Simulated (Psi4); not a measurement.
# Single-point calculation of AlH₃Cl (charge −1)

The run: single-point calculation of AlH₃Cl, charge −1, SMILES [H][Al-]([H])([H])[Cl]. Method and program: B2PLYP/6-311+G**, RKS (Psi4 1.11).

The geometry comes from this level: GFN2-xTB.

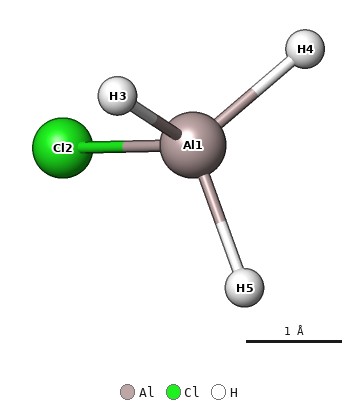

**Figure 1.** The structure (ball-and-stick view, seen at a tilt; atoms are numbered from 1 in the order of the input). Sticks mark near contacts. Bond lengths as drawn: Al–Cl 2.10 Å and Al–H 1.61 Å.

### Summary

```json
{"quantity": "outcome", "value": "converged"}
{"quantity": "total energy", "value": "−704.261299 hartree"}
{"quantity": "SCF energy", "value": "−704.185685 hartree"}
{"quantity": "basis functions", "value": "78"}
{"quantity": "HOMO", "value": "−3.63 eV"}
{"quantity": "LUMO", "value": "4.24 eV"}
{"quantity": "hardware", "value": "1 thread of Intel Xeon (Sapphire Rapids), 16 GiB of memory available, shared host"}
{"quantity": "wall time", "value": "1.6 s"}
{"quantity": "peak memory", "value": "0.21 GiB"}
```

### Notes

These settings are looser than, or depart from, a standard set-up, so the numbers are not reference values for this system.

### Input file (input.dat)
```
memory 1600 MB

molecule {
  -1 1
  Al    -0.002450     0.000420    -0.134210
  Cl     0.013850    -0.018360     1.961810
  H      1.532100     0.011680    -0.616990
  H     -0.775390     1.334390    -0.590440
  H     -0.768110    -1.328130    -0.620160
  units angstrom
  symmetry c1
}

set {
  basis                6-311+G**
  puream               true
  scf_type             df
  num_frozen_docc      10
  dft_radial_points    15
  dft_spherical_points 26
}

result, w = energy('b2plyp', return_wfn=True)
```

Run as:
```bash
psi4 input.dat output.dat -n 1
```

### What the program printed
```
Psi4 1.11 release

   => Loading Basis Set <=

    Name: 6-311+G**
    Role: ORBITAL
    Keyword: BASIS

         ---------------------------------------------------------
                                   SCF
                              RKS Reference
                        1 Threads,   1525 MiB Core
         ---------------------------------------------------------

  ==> Geometry <==

    Molecular point group: c1
    Full point group: C1

    Geometry (in Angstrom), charge = -1, multiplicity = 1:

       Center              X                  Y                   Z               Mass
    ------------   -----------------  -----------------  -----------------  -----------------
         AL          -0.008709818878     0.009848644820    -1.105972421269    26.981538530000
         CL           0.007590181122    -0.008931355180     0.990047578731    34.968852682000
         H            1.525840181122     0.021108644820    -1.588752421269     1.007825032230
         H           -0.781649818878     1.343818644820    -1.562202421269     1.007825032230
         H           -0.774369818878    -1.318701355180    -1.591922421269     1.007825032230

  Running in c1 symmetry.

  Rotational constants: A =      2.36134  B =      0.21499  C =      0.21496 [cm^-1]
  Rotational constants: A =  70791.23687  B =   6445.18921  C =   6444.43692 [MHz]
  Nuclear repulsion =   78.229455153542773

  Charge       = -1
  Multiplicity = 1
  Electrons    = 34
  Nalpha       = 17
  Nbeta        = 17

  ==> Algorithm <==

  SCF Algorithm Type is DF.
  DIIS enabled.
  MOM disabled.
  Fractional occupation disabled.
  Guess Type is SAD.
  Energy threshold   = 1.00e-06
  Density threshold  = 1.00e-06
  Integral threshold = 1.00e-12

  ==> Primary Basis <==

  Basis Set: 6-311+G**
    Blend: 6-311+G**
    Number of shells: 40
    Number of basis functions: 78
    Number of Cartesian functions: 80
    Spherical Harmonics?: true
    Max angular momentum: 2

  ==> DFT Potential <==

   => LibXC <=

    Version 7.1.2

   => Composite Functional: B2PLYP <=

    B2PLYP Double Hybrid Exchange-Correlation Functional

    Deriv               =              1
    GGA                 =           TRUE
    Meta                =          FALSE

    Exchange Hybrid     =           TRUE
    MP2 Hybrid          =           TRUE

   => Exchange Functionals <=

    0.4700     XC_GGA_X_B88

   => Exact (HF) Exchange <=

    0.5300               HF

   => Correlation Functionals <=

    0.7300     XC_GGA_C_LYP

   => MP2 Correlation <=

    0.2700       MP2

   => LibXC Density Thresholds  <==

    XC_GGA_C_LYP:  1.00E-14
    XC_GGA_X_B88:  1.00E-15

   => Molecular Quadrature <=

    Radial Scheme          =       TREUTLER
    Pruning Scheme         =           NONE
    Nuclear Scheme         =       TREUTLER

    Blocking Scheme        =         OCTREE
    BS radius alpha        =              1
    Pruning alpha          =              1
    Radial Points          =             15
    Spherical Points       =             26
    Total Points           =           1932
    Total Blocks           =             29
    Max Points             =            134
    Max Functions          =             78
    Weights Tolerance      =       1.00E-15

   => Loading Basis Set <=

    Name: (6-311+G** AUX)
    Role: JKFIT
    Keyword: DF_BASIS_SCF

  ==> Integral Setup <==

  DFHelper Memory: AOs need 0.019 GiB; user supplied 1.114 GiB.
  SCF_SUBTYPE=INCORE selected. In-core MEM_DF algorithm will be used.
  Using in-core AOs.

  ==> MemDFJK: Density-Fitted J/K Matrices <==

    J tasked:                   Yes
    K tasked:                   Yes
    wK tasked:                   No
    Memory [MiB]:              1140
    Algorithm:                 Core
    Schwarz Cutoff:           1E-12
    Mask sparsity (%):       2.3669
    Fitting Condition:        1E-10

   => Auxiliary Basis Set <=

  Basis Set: (6-311+G** AUX)
    Blend: HEAVY-AUG-CC-PVTZ-JKFIT
    Number of shells: 114
    Number of basis functions: 382
    Number of Cartesian functions: 465
    Spherical Harmonics?: true
    Max angular momentum: 4

  Cached 100.0% of DFT collocation blocks in 0.004 [GiB].

  Minimum eigenvalue in the overlap matrix is 2.3096532222E-03.
  Reciprocal condition number of the overlap matrix is 3.8046173288E-04.
    Using symmetric orthogonalization.

  ==> Pre-Iterations <==

  SCF Guess: Superposition of Atomic Densities via on-the-fly atomic UHF (no occupation information).

   -------------------------
    Irrep   Nso     Nmo
   -------------------------
     A         78      78
   -------------------------
    Total      78      78
   -------------------------

  ==> Iterations <==

                           Total Energy        Delta E     RMS |[F,P]|

   @DF-RKS iter SAD:  -703.60745707899855   -7.03607e+02   0.00000e+00
   @DF-RKS iter   1:  -704.11918984791919   -5.11733e-01   4.44134e-03 ADIIS/DIIS
   @DF-RKS iter   2:  -704.16867785088857   -4.94880e-02   2.63092e-03 ADIIS/DIIS
   @DF-RKS iter   3:  -704.18552684803285   -1.68490e-02   2.11854e-04 ADIIS/DIIS
   @DF-RKS iter   4:  -704.18567169723451   -1.44849e-04   6.71103e-05 DIIS
   @DF-RKS iter   5:  -704.18568428859464   -1.25914e-05   1.10833e-05 DIIS
   @DF-RKS iter   6:  -704.18568497349770   -6.84903e-07   1.76959e-06 DIIS
   @DF-RKS iter   7:  -704.18568498878960   -1.52919e-08   4.27482e-07 DIIS
  Energy and wave function converged.

  ==> Post-Iterations <==

   Electrons on quadrature grid:
      Ntotal   =   34.0078679005 ; deviation = 7.868e-03

    Orbital Energies [Eh]
    ---------------------

    Doubly Occupied:

       1A   -102.695925     2A    -56.824738     3A     -9.698945
       4A     -7.341919     5A     -7.338144     6A     -7.338138
       7A     -4.218263     8A     -2.676766     9A     -2.673113
      10A     -2.673013    11A     -0.723838    12A     -0.303452
      13A     -0.205691    14A     -0.202794    15A     -0.202687
      16A     -0.134040    17A     -0.133348

    Virtual:

      18A      0.155803    19A      0.164790    20A      0.165758
      21A      0.171109    22A      0.230451    23A      0.249155
      24A      0.249168    25A      0.271168    26A      0.289534
      27A      0.290135    28A      0.330993    29A      0.372370
      30A      0.393453    31A      0.393676    32A      0.437773
      33A      0.577618    34A      0.607163    35A      0.608451
      36A      0.611487    37A      0.686543    38A      0.690394
      39A      0.691641    40A      0.753483    41A      0.754078
      42A      0.922337    43A      0.997314    44A      0.999066
      45A      1.053099    46A      1.063694    47A      1.108294
      48A      1.200573    49A      1.201914    50A      1.219544
      51A      1.269006    52A      1.269756    53A      1.594921
      54A      1.616230    55A      1.729440    56A      1.740074
      57A      1.845196    58A      1.897173    59A      1.906554
      60A      2.139392    61A      2.325178    62A      2.339708
      63A      2.613067    64A      2.613231    65A      2.741056
      66A      2.928199    67A      2.933726    68A      2.951414
      69A      4.767129    70A      8.650375    71A      8.724293
      72A      8.725133    73A     10.182247    74A     26.186867
      75A     26.186959    76A     26.527437    77A    121.923470
      78A    217.805521

    Final Occupation by Irrep:
              A
    DOCC [    17 ]
    NA   [    17 ]
    NB   [    17 ]

  @DF-RKS Final Energy:  -704.18568498878960

   => Energetics <=

    Nuclear Repulsion Energy =             78.2294551535427729
    One-Electron Energy =               -1137.6251009041257021
    Two-Electron Energy =                 378.2222102868972229
    DFT Exchange-Correlation Energy =     -23.0122495251039503
    Empirical Dispersion Energy =           0.0000000000000000
    VV10 Nonlocal Energy =                  0.0000000000000000
    Total Energy =                       -704.1856849887894896

Computation Completed

Properties will be evaluated at   0.000000,   0.000000,   0.000000 [a0]

Properties computed using the SCF density matrix

 Multipole Moments:

 ------------------------------------------------------------------------------------
     Multipole            Electronic (a.u.)      Nuclear  (a.u.)        Total (a.u.)
 ------------------------------------------------------------------------------------

 L = 1.  Multiply by 2.5417464519 to convert [e a0] to [Debye]
 Dipole X            :          0.0376234           -0.0271630            0.0104605
 Dipole Y            :         -0.0572657            0.0423776           -0.0148881
 Dipole Z            :          5.4532196           -4.3269246            1.1262950
 Magnitude           :                                                    1.1264420

 ------------------------------------------------------------------------------------

	total time  =          1 seconds =       0.02 minutes

   => Loading Basis Set <=

    Name: (6-311+G** AUX)
    Role: RIFIT
    Keyword: DF_BASIS_MP2

	 --------------------------------------------------------
	                          DF-MP2
	      2nd-Order Density-Fitted Moller-Plesset Theory
	              RMP2 Wavefunction,   1 Threads

	 --------------------------------------------------------

   => Auxiliary Basis Set <=

  Basis Set: (6-311+G** AUX)
    Blend: HEAVY-AUG-CC-PVTZ-RI
    Number of shells: 104
    Number of basis functions: 384
    Number of Cartesian functions: 487
    Spherical Harmonics?: true
    Max angular momentum: 4

	 --------------------------------------------------------
	                 NBF =    78, NAUX =   384
	 --------------------------------------------------------
	   CLASS    FOCC     OCC    AOCC    AVIR     VIR    FVIR
	   PAIRS      10      17       7      61      61       0
	 --------------------------------------------------------

	-----------------------------------------------------------
	 ==================> DF-MP2 Energies <====================
	-----------------------------------------------------------
	 Reference Energy          =    -704.1856849887896033 [Eh]
	 Singles Energy            =      -0.0000000000000000 [Eh]
	 Same-Spin Energy          =      -0.0564513637686890 [Eh]
	 Opposite-Spin Energy      =      -0.2235993349631764 [Eh]
	 Correlation Energy        =      -0.2800506987318654 [Eh]
	 Total Energy              =    -704.4657356875214873 [Eh]
	-----------------------------------------------------------
	 ================> DF-SCS-MP2 Energies <==================
	-----------------------------------------------------------
	 SCS Same-Spin Scale       =       0.3333333333333333 [-]
	 SCS Opposite-Spin Scale   =       1.2000000000000000 [-]
	 SCS Same-Spin Energy      =      -0.0188171212562297 [Eh]
	 SCS Opposite-Spin Energy  =      -0.2683192019558117 [Eh]
	 SCS Correlation Energy    =      -0.2871363232120414 [Eh]
	 SCS Total Energy          =    -704.4728213120016562 [Eh]
	-----------------------------------------------------------

    B2PLYP Energy Summary
    ---------------------
    DFT Reference Energy                  =  -704.1856849887896033
    Scaled MP2 Correlation                =    -0.0756136886576037
    @Final double-hybrid DFT total energy =  -704.2612986774472574

	total time  =          0 seconds =       0.00 minutes

    Psi4 run time: 0:00:00.80
```

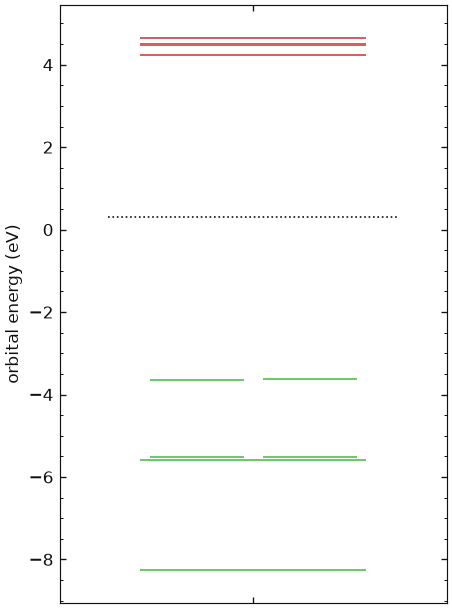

**Figure 2.** Orbital energies near the frontier; the dotted line parts filled from empty levels, and levels within 0.02 eV of each other stand side by side. Highest filled −3.63 eV, lowest empty 4.24 eV, 7.87 eV apart.
